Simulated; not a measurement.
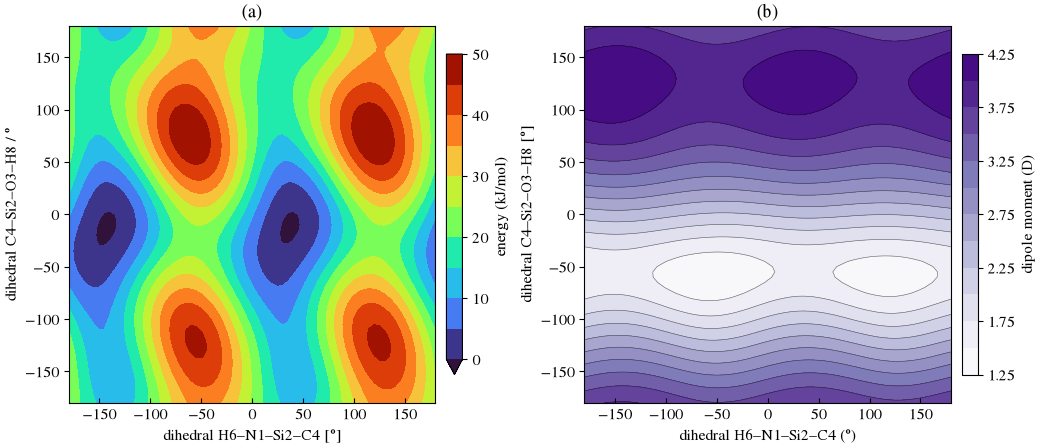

CH₅NO₂Si, SMILES N[Si]1(O)CO1. First axis: dihedral H6–N1–Si2–C4. Second axis: dihedral C4–Si2–O3–H8. Nothing is relaxed (all other coordinates rigid). Grid: 12 × 12 points. Points are written as (first, second). Energies: kJ/mol, counted from the lowest grid point. Computed with RKS r2SCAN-D4/def2-SVP.

Panel (a) is the energy; panel (b) is the computed dipole moment, in D.

In the figure: filled contours. Between grid points the surface is interpolated.

### How does the dipole moment vary over the map, and what is it at the lowest grid point?

Leaving out the highest fifth of the energies, it runs from 1.31 D at (−60°, −60°) to 4.18 D at (−150°, 120°). At the lowest grid point, (−150°, −30°), it is 1.81 D.

| dihedral C4–Si2–O3–H8 ↓, dihedral H6–N1–Si2–C4 → | −180 | −150 | −120 | −90 | −60 | −30 | 0 | 30 | 60 | 90 | 120 | 150 |
| --- | --- | --- | --- | --- | --- | --- | --- | --- | --- | --- | --- | --- |
| 150 | 4.04 | 4.09 | 4.04 | 3.94 | 3.87 | 3.89 | 3.99 | 4.05 | 4.02 | 3.94 | 3.89 | 3.94 |
| 120 | 4.14 | 4.18 | 4.11 | 3.99 | 3.93 | 3.98 | 4.07 | 4.12 | 4.07 | 3.98 | 3.96 | 4.03 |
| 90 | 3.99 | 4.03 | 3.95 | 3.83 | 3.77 | 3.81 | 3.91 | 3.96 | 3.90 | 3.81 | 3.79 | 3.87 |
| 60 | 3.61 | 3.66 | 3.59 | 3.48 | 3.41 | 3.44 | 3.53 | 3.58 | 3.54 | 3.46 | 3.44 | 3.51 |
| 30 | 3.04 | 3.09 | 3.04 | 2.95 | 2.88 | 2.89 | 2.96 | 3.01 | 2.99 | 2.93 | 2.91 | 2.96 |
| 0 | 2.37 | 2.41 | 2.38 | 2.29 | 2.23 | 2.22 | 2.28 | 2.33 | 2.32 | 2.27 | 2.26 | 2.30 |
| −30 | 1.76 | 1.81 | 1.76 | 1.67 | 1.60 | 1.61 | 1.67 | 1.73 | 1.72 | 1.66 | 1.64 | 1.68 |
| −60 | 1.55 | 1.61 | 1.53 | 1.40 | 1.31 | 1.36 | 1.48 | 1.56 | 1.52 | 1.42 | 1.37 | 1.44 |
| −90 | 1.90 | 1.97 | 1.89 | 1.72 | 1.62 | 1.69 | 1.85 | 1.95 | 1.90 | 1.75 | 1.67 | 1.75 |
| −120 | 2.51 | 2.60 | 2.54 | 2.38 | 2.25 | 2.30 | 2.47 | 2.58 | 2.55 | 2.40 | 2.29 | 2.35 |
| −150 | 3.14 | 3.24 | 3.20 | 3.06 | 2.93 | 2.96 | 3.10 | 3.22 | 3.20 | 3.08 | 2.97 | 3.00 |
| −180 | 3.69 | 3.76 | 3.73 | 3.62 | 3.52 | 3.53 | 3.65 | 3.73 | 3.72 | 3.63 | 3.55 | 3.58 |

The run behind this (10 atoms in its input) needed 8.3 min of wall time on one thread of Intel Xeon Platinum 8581C (Emerald Rapids). The command was `dft run input.yaml --threads 1 --pin off --max-ram 2560MiB --backend cpu --events-out ev --progress --plain --runs-dir out`. The host was shared with other jobs. The program was a development build.
